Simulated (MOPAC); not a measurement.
**Frequency calculation, with input and output: GeH₂F₂**

System: GeH₂F₂.
Method: PM6-D3H4, closed shell, dispersion D3H4 (MOPAC 23.2.5).

The geometry was optimised with PM6-D3H4.

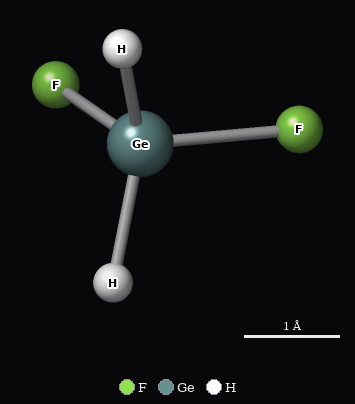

*The structure (ball-and-stick view, seen at a tilt). Sticks mark near contacts.*

Bond lengths as drawn: F–Ge 1.76 Å and Ge–H 1.49 Å.

The input (calc.mop):
```
THERMO(298,398,100) FORCE PM6-D3H4 THREADS=1 AUX(PRECISION=6)
PM6-D3H4 frequencies

F     -0.579889 +1     0.225418 +1     1.528081 +1
Ge     0.136568 +1    -0.082030 +1    -0.045197 +1
F     -0.978023 +1     0.711004 +1    -1.146013 +1
H     -0.013167 +1    -1.547092 +1    -0.288806 +1
H      1.398034 +1     0.714841 +1    -0.088300 +1
```

Run as:
```bash
mopac calc.mop
```

Output:
```
MOPAC v23.2.5
PM6-D3H4 CALCULATION RESULTS

 *  PM6-D3H4   - CORRECT DISPERSION AND HYDROGEN BOND TERMS USING THE D3H4 METHOD
 *  FORCE      - FORCE CALCULATION SPECIFIED
 *  THREADS=1  - MULTI-THREADING NOT USED
 *  AUX        - OUTPUT AUXILIARY INFORMATION
 *  THERMO     - THERMODYNAMIC QUANTITIES TO BE CALCULATED
THERMO(298,398,100) FORCE PM6-D3H4 THREADS=1 AUX(PRECISION=6)
 PM6-D3H4 frequencies

   ATOM   CHEMICAL          X               Y               Z
  NUMBER   SYMBOL      (ANGSTROMS)     (ANGSTROMS)     (ANGSTROMS)

     1       F         -0.57988900  *   0.22541800  *   1.52808100  *
     2      Ge          0.13656800  *  -0.08203000  *  -0.04519700  *
     3       F         -0.97802300  *   0.71100400  *  -1.14601300  *
     4       H         -0.01316700  *  -1.54709200  *  -0.28880600  *
     5       H          1.39803400  *   0.71484100  *  -0.08830000  *

          CARTESIAN COORDINATES

    NO.       ATOM           X           Y           Z

     1         F         -0.5799      0.2254      1.5281
     2        Ge          0.1366     -0.0820     -0.0452
     3         F         -0.9780      0.7110     -1.1460
     4         H         -0.0132     -1.5471     -0.2888
     5         H          1.3980      0.7148     -0.0883

           Empirical Formula: H2 F2 Ge  =     5 atoms

      MOLECULAR POINT GROUP   :   C2v

      RHF CALCULATION, NO. OF DOUBLY OCCUPIED LEVELS = 10

          HEAT OF FORMATION =    -129.348580 KCALS/MOLE

          CARTESIAN COORDINATE DERIVATIVES

   NUMBER  ATOM         X            Y            Z

     1       F      0.001009    -0.002622    -0.002020
     2      Ge      0.005144     0.004394     0.002311
     3       F      0.000300     0.000243     0.001653
     4       H     -0.004495    -0.002443    -0.003651
     5       H     -0.001958     0.000428     0.001707

 DIPOLE           X         Y         Z       TOTAL
 POINT-CHG.     3.142    -3.945    -0.000     5.043
 HYBRID        -0.431     0.542     0.000     0.693
 SUM            2.711    -3.403     0.000     4.351

          GRADIENT NORM =   0.01060

          MOLECULAR WEIGHT =  112.60

          ROTATIONAL CONSTANTS IN CM(-1)

          A =    0.47362837   B =    0.22394872   C =    0.16262028

           PRINCIPAL MOMENTS OF INERTIA IN UNITS OF 10**(-40)*GRAM-CM**2

          A =       59.1028   B =      124.9963   C =      172.1357

          ORIENTATION OF MOLECULE IN FORCE CALCULATION

    NO.       ATOM         X         Y         Z

     1          F      -1.5333   -0.2794    0.0000
     2         Ge       0.2226   -0.2794    0.0000
     3          F       0.6153    1.4319    0.0000
     4          H       0.6363   -0.7991   -1.3368
     5          H       0.6364   -0.7990    1.3368

    FIRST DERIVATIVES WILL BE USED IN THE CALCULATION OF SECOND DERIVATIVES

          ESTIMATED TIME TO COMPLETE CALCULATION =        0.12 SECONDS

    FOR POINT-GROUP C2v  THERE ARE   4 UNIQUE SYMMETRY FUNCTIONS.

 STEP:   1 TIME =     0.00 SECS, INTEGRAL =      0.00 TIME LEFT: 172799.99
 STEP:   2 TIME =     0.00 SECS, INTEGRAL =      0.00 TIME LEFT: 172799.99
 STEP:   3 TIME =     0.00 SECS, INTEGRAL =      0.00 TIME LEFT: 172799.99
 STEP:   4 TIME =     0.00 SECS, INTEGRAL =      0.01 TIME LEFT: 172799.99
 STEP:   5 TIME =     0.00 SECS, INTEGRAL =      0.01 TIME LEFT: 172799.99
 STEP:   6 TIME =     0.00 SECS, INTEGRAL =      0.01 TIME LEFT: 172799.98
 STEP:   7                       INTEGRAL =      0.01 TIME LEFT: 172799.98
 STEP:   8                       INTEGRAL =      0.01 TIME LEFT: 172799.98
 STEP:   9                       INTEGRAL =      0.01 TIME LEFT: 172799.98
 STEP:  10 TIME =     0.00 SECS, INTEGRAL =      0.01 TIME LEFT: 172799.98
 STEP:  11 TIME =     0.00 SECS, INTEGRAL =      0.02 TIME LEFT: 172799.98
 STEP:  12 TIME =     0.00 SECS, INTEGRAL =      0.02 TIME LEFT: 172799.98
 STEP:  13                       INTEGRAL =      0.02 TIME LEFT: 172799.98
 STEP:  14                       INTEGRAL =      0.02 TIME LEFT: 172799.98
 STEP:  15                       INTEGRAL =      0.02 TIME LEFT: 172799.98

(To convert to Hartree/Bohr^2, multiply by (10^(-21) x N x a0^2)/(4.184 x 627.51) =  0.0642)

           FORCE MATRIX IN MILLIDYNES/ANGSTROM

                  F  1      Ge  2       F  3       H  4       H  5
 ------------------------------------------------------------------
     F    1   3.760384
    Ge    2   3.306023   8.251103
     F    3   0.178366   3.306140   3.760384
     H    4   0.260904   3.005176   0.261535   3.334100
     H    5   0.260611   3.005292   0.260762   0.194529   3.334100

          HEAT OF FORMATION =    -129.348580 KCALS/MOLE

          ZERO POINT ENERGY      12.680 KCAL/MOL

           NORMAL COORDINATE ANALYSIS (Total motion = 1 Angstrom)

   Root No.       1         2         3         4         5         6         7         8

                 1 A1      1 B1      1 A2      2 A1      1 B2      2 B2      3 A1      2 B1

                 183.1     521.8     608.8     622.9     625.6     762.5     791.4    2348.6

           1   -0.0718    0.0000   -0.0000    0.2087    0.1612   -0.0434    0.0312    0.0000
           2   -0.3267   -0.0000   -0.0000   -0.0028    0.0060    0.0091    0.0000   -0.0000
           3   -0.0000   -0.0330    0.0246   -0.0000    0.0000    0.0000    0.0000   -0.0012
           4   -0.0668    0.0000    0.0000   -0.0469   -0.0597    0.0017    0.0010    0.0000
           5    0.0839    0.0000    0.0000    0.0589   -0.0476    0.0013   -0.0012    0.0000
           6    0.0000    0.0228    0.0000   -0.0000   -0.0000   -0.0000    0.0000   -0.0115
           7    0.3345   -0.0000   -0.0000   -0.0440    0.0419   -0.0008   -0.0070   -0.0000
           8   -0.0031    0.0000    0.0000   -0.2040    0.1558   -0.0443   -0.0304    0.0000
           9    0.0000   -0.0330   -0.0246    0.0000    0.0000   -0.0000   -0.0000   -0.0012
          10   -0.0696   -0.2550    0.3719    0.1376    0.2351    0.3556   -0.2625   -0.1456
          11    0.0874    0.3201    0.2962   -0.1727    0.1872    0.2832    0.3295    0.1828
          12   -0.0060   -0.2002    0.0000    0.1248    0.0000    0.0000   -0.2039    0.4342
          13   -0.0696    0.2550   -0.3719    0.1376    0.2351    0.3556   -0.2625    0.1456
          14    0.0874   -0.3201   -0.2962   -0.1727    0.1872    0.2832    0.3295   -0.1828
          15    0.0060   -0.2002   -0.0000   -0.1248    0.0000    0.0000    0.2039    0.4342

   Root No.       9

                 4 A1

                2404.8

           1    0.0015
           2   -0.0002
           3   -0.0000
           4    0.0033
           5   -0.0042
           6    0.0000
           7   -0.0001
           8   -0.0015
           9    0.0000
          10   -0.1332
          11    0.1672
          12    0.4474
          13   -0.1332
          14    0.1672
          15   -0.4474

           MASS-WEIGHTED COORDINATE ANALYSIS (NORMAL COORDINATES)

   Root No.       1         2         3         4         5         6         7         8

                 1 A1      1 B1      1 A2      2 A1      1 B2      2 B2      3 A1      2 B1

                 183.1     521.8     608.8     622.9     625.6     762.5     791.4    2348.6

           1   -0.1385    0.0000   -0.0000    0.6137    0.5566   -0.2695    0.1964    0.0000
           2   -0.6298   -0.0000   -0.0000   -0.0082    0.0208    0.0567    0.0001   -0.0000
           3   -0.0000   -0.2038    0.1547   -0.0000    0.0000    0.0000    0.0000   -0.0072
           4   -0.2518    0.0000    0.0000   -0.2698   -0.4029    0.0204    0.0118    0.0000
           5    0.3161    0.0000    0.0000    0.3387   -0.3209    0.0163   -0.0148    0.0000
           6    0.0000    0.2757    0.0000   -0.0000   -0.0000   -0.0000    0.0000   -0.1380
           7    0.6449   -0.0000   -0.0000   -0.1293    0.1448   -0.0050   -0.0441   -0.0000
           8   -0.0059    0.0000    0.0000   -0.6000    0.5379   -0.2754   -0.1914    0.0000
           9    0.0000   -0.2038   -0.1547    0.0000    0.0000   -0.0000   -0.0000   -0.0071
          10   -0.0309   -0.3629    0.5397    0.0932    0.1869    0.5092   -0.3809   -0.2067
          11    0.0388    0.4556    0.4299   -0.1170    0.1489    0.4056    0.4781    0.2595
          12   -0.0027   -0.2849    0.0000    0.0845    0.0000    0.0000   -0.2959    0.6167
          13   -0.0309    0.3629   -0.5397    0.0932    0.1869    0.5092   -0.3809    0.2067
          14    0.0388   -0.4556   -0.4299   -0.1170    0.1489    0.4056    0.4781   -0.2596
          15    0.0027   -0.2849   -0.0000   -0.0845    0.0000    0.0000    0.2959    0.6167

   Root No.       9

                 4 A1

                2404.8

           1    0.0092
           2   -0.0015
           3   -0.0000
           4    0.0402
           5   -0.0505
           6    0.0000
           7   -0.0006
           8   -0.0093
           9    0.0000
          10   -0.1895
          11    0.2379
          12    0.6366
          13   -0.1895
          14    0.2379
          15   -0.6366

          DESCRIPTION OF VIBRATIONS

 VIBRATION          1    1A1         ATOM PAIR     ENERGY CONTRIBUTION    RADIAL
 FREQUENCY           183.13         Ge2 -- F 3         +30.5% ( 82.4%)      1.4%
 TRANSITION DIPOLE   1.4104         F 1 -- Ge2         +30.5% ( 82.4%)      1.4%
 TRAVEL (Ang.)       0.2080         Ge2 -- H 5         +19.5% ( 65.8%)     20.4%
 REDUCED MASS        8.5076         Ge2 -- H 4         +19.5% ( 65.8%)     20.4%
 EFFECTIVE MASS     40.1207
 FORCE CONSTANT      0.1681

 VIBRATION          2    1B1         ATOM PAIR     ENERGY CONTRIBUTION    RADIAL
 FREQUENCY           521.76         Ge2 -- H 4         +47.2% ( 84.8%)      9.0%
 TRANSITION DIPOLE   0.4274         Ge2 -- H 5         +47.2% ( 84.8%)      9.0%
 TRAVEL (Ang.)       0.3920         Ge2 -- F 3          +2.8% ( 20.6%)      0.0%
 REDUCED MASS        0.8411         F 1 -- Ge2          +2.8% ( 20.6%)      0.0%
 EFFECTIVE MASS      4.9911
 FORCE CONSTANT      0.1349

 VIBRATION          3    1A2         ATOM PAIR     ENERGY CONTRIBUTION    RADIAL
 FREQUENCY           608.78         Ge2 -- H 4         +49.9% ( 75.6%)      0.0%
 TRANSITION DIPOLE   0.0000         Ge2 -- H 5         +49.9% ( 75.6%)      0.0%
 TRAVEL (Ang.)       0.4811         Ge2 -- F 3          +0.1% (  3.6%)      0.0%
 REDUCED MASS        0.4786         F 1 -- Ge2          +0.1% (  3.6%)      0.0%
 EFFECTIVE MASS      1.3582
 FORCE CONSTANT      0.1045

 VIBRATION          4    2A1         ATOM PAIR     ENERGY CONTRIBUTION    RADIAL
 FREQUENCY           622.89         Ge2 -- F 3         +42.5% ( 71.1%)     86.6%
 TRANSITION DIPOLE   1.7170         F 1 -- Ge2         +42.5% ( 71.1%)     86.6%
 TRAVEL (Ang.)       0.1167         Ge2 -- H 4          +7.5% ( 29.9%)      9.7%
 REDUCED MASS        7.9470         Ge2 -- H 5          +7.5% ( 29.9%)      9.7%
 EFFECTIVE MASS     25.8084
 FORCE CONSTANT      1.8166

 VIBRATION          5    1B2         ATOM PAIR     ENERGY CONTRIBUTION    RADIAL
 FREQUENCY           625.62         Ge2 -- F 3         +38.0% ( 71.1%)     88.7%
 TRANSITION DIPOLE   2.1414         F 1 -- Ge2         +38.0% ( 71.1%)     88.7%
 TRAVEL (Ang.)       0.1108         Ge2 -- H 5         +12.0% ( 40.0%)      0.0%
 REDUCED MASS        8.7727         Ge2 -- H 4         +12.0% ( 40.0%)      0.0%
 EFFECTIVE MASS     27.5988
 FORCE CONSTANT      2.0230

 VIBRATION          6    2B2         ATOM PAIR     ENERGY CONTRIBUTION    RADIAL
 FREQUENCY           762.54         Ge2 -- H 5         +43.9% ( 56.8%)      0.0%
 TRANSITION DIPOLE   0.4072         Ge2 -- H 4         +43.9% ( 56.8%)      0.0%
 TRAVEL (Ang.)       0.3902         Ge2 -- F 3          +6.1% ( 21.2%)     98.1%
 REDUCED MASS        0.5807         F 1 -- Ge2          +6.1% ( 21.2%)     98.1%
 EFFECTIVE MASS      3.1191
 FORCE CONSTANT      0.1990

 VIBRATION          7    3A1         ATOM PAIR     ENERGY CONTRIBUTION    RADIAL
 FREQUENCY           791.41         Ge2 -- H 5         +47.0% ( 55.7%)      0.0%
 TRANSITION DIPOLE   0.4579         Ge2 -- H 4         +47.0% ( 55.7%)      0.0%
 TRAVEL (Ang.)       0.4190         F 1 -- Ge2          +3.0% ( 14.0%)     99.3%
 REDUCED MASS        0.4854         Ge2 -- F 3          +3.0% ( 14.0%)     99.3%
 EFFECTIVE MASS      1.9544
 FORCE CONSTANT      0.1791

 VIBRATION          8    2B1         ATOM PAIR     ENERGY CONTRIBUTION    RADIAL
 FREQUENCY          2348.63         Ge2 -- H 4         +50.0% ( 71.8%)     99.8%
 TRANSITION DIPOLE   0.0707         Ge2 -- H 5         +50.0% ( 71.8%)     99.8%
 TRAVEL (Ang.)       0.2370
 REDUCED MASS        0.5112
 EFFECTIVE MASS      1.3204
 FORCE CONSTANT      1.6613

 VIBRATION          9    4A1         ATOM PAIR     ENERGY CONTRIBUTION    RADIAL
 FREQUENCY          2404.81         Ge2 -- H 4         +50.0% ( 69.6%)     99.6%
 TRANSITION DIPOLE   0.1512         Ge2 -- H 5         +50.0% ( 69.6%)     99.6%
 TRAVEL (Ang.)       0.2366
 REDUCED MASS        0.5008
 EFFECTIVE MASS      1.0753
 FORCE CONSTANT      1.7065

      SYMMETRY NUMBER FOR POINT-GROUP C2v =  2

          SYSTEM IS A GROUND STATE

 PM6-D3H4 frequencies

          MOLECULE IS NOT LINEAR

          THERE ARE  9 GENUINE VIBRATIONS IN THIS SYSTEM
          THIS THERMODYNAMICS CALCULATION IS LIMITED TO
          MOLECULES WHICH HAVE NO INTERNAL ROTATIONS

                    CALCULATED THERMODYNAMIC PROPERTIES
                                          *
   TEMP. (K)   PARTITION FUNCTION   H.O.F.    ENTHALPY  HEAT CAPACITY ENTROPY
                                   KCAL/MOL   CAL/MOLE    CAL/K/MOL  CAL/K/MOL

 298.00  VIB.     0.2269D+01                   887.8047     7.4204     4.6077
         ROT.     0.2011D+05                   888.2803     2.9808    22.6724
         INT.     0.4565D+05                  1776.0850    10.4012    27.2801
         TRA.     0.1155D+28                  1480.4672     4.9680    40.0696
         TOT.                     -129.349    3256.5522    15.3692    67.3496

 298.00  VIB.     0.2269D+01                   887.8047     7.4204     4.6077
         ROT.     0.2011D+05                   888.2803     2.9808    22.6724
         INT.     0.4565D+05                  1776.0850    10.4012    27.2801
         TRA.     0.1155D+28                  1480.4672     4.9680    40.0696
         TOT.                     -129.349    3256.5522    15.3692    67.3496

 398.00  VIB.     0.3870D+01                  1746.3031     9.5922     7.0767
         ROT.     0.3105D+05                  1186.3609     2.9808    23.5349
         INT.     0.1201D+06                  2932.6641    12.5730    30.6116
         TRA.     0.1783D+28                  1977.2682     4.9680    41.5071
         TOT.                     -127.695    4909.9323    17.5410    72.1187

   *: NOTE: HEATS OF FORMATION ARE RELATIVE TO THE
            ELEMENTS IN THEIR STANDARD STATE AT 298K
              (=  Standard Enthalpy of Formation).

            Hvib:  Zero-point energy is not included.
                   frequencies of less than zero cm-1 are not included.
            Hrot = (3/2)RT
            Htra = (3/2)RT + pV = (5/2)RT

            Heat capacity is Cp, not Cv

           FORCE CONSTANT IN CARTESIAN COORDINATES (Millidynes/A)

    ATOM   CHEMICAL       X               Y               Z
   NUMBER   SYMBOL  FORCE CONSTANT  FORCE CONSTANT  FORCE CONSTANT

      1       F        3.749261        0.172318        0.230699
      2      Ge        4.431197        4.415293        5.382064
      3       F        0.334385        3.587193        0.230699
      4       H        0.502295        0.639410        2.684967
      5       H        0.502286        0.639417        2.684968

 *                    *
 * JOB ENDED NORMALLY *
 *                    *

 TOTAL JOB TIME:             0.04 SECONDS

 == MOPAC DONE ==
```

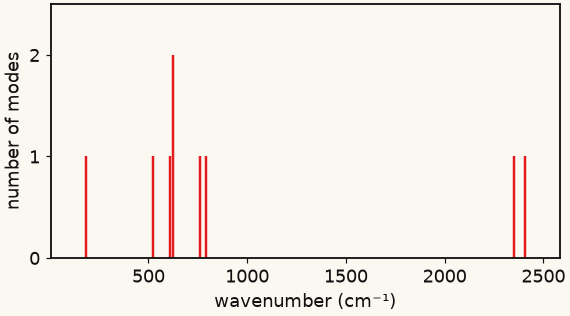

*Harmonic vibrational wavenumbers from the force constants; neighbouring modes closer than 10 cm⁻¹ are counted in one stick.*

9 modes from 183 to 2405 cm⁻¹, none imaginary.

Key numbers:

```json
{"quantity": "outcome", "value": "converged"}
{"quantity": "heat of formation", "value": "−129.35 kcal/mol"}
{"quantity": "basis functions", "value": "14"}
{"quantity": "zero-point energy", "value": "0.020206 hartree"}
{"quantity": "wavenumbers, lowest and highest", "value": "183 and 2405 cm⁻¹"}
{"quantity": "hardware", "value": "1 thread of Intel Xeon (Granite Rapids), 64 GiB of memory available, shared host"}
{"quantity": "peak memory", "value": "0.07 GiB"}
```

Notes:

MOPAC's energies along a path are heats of formation.
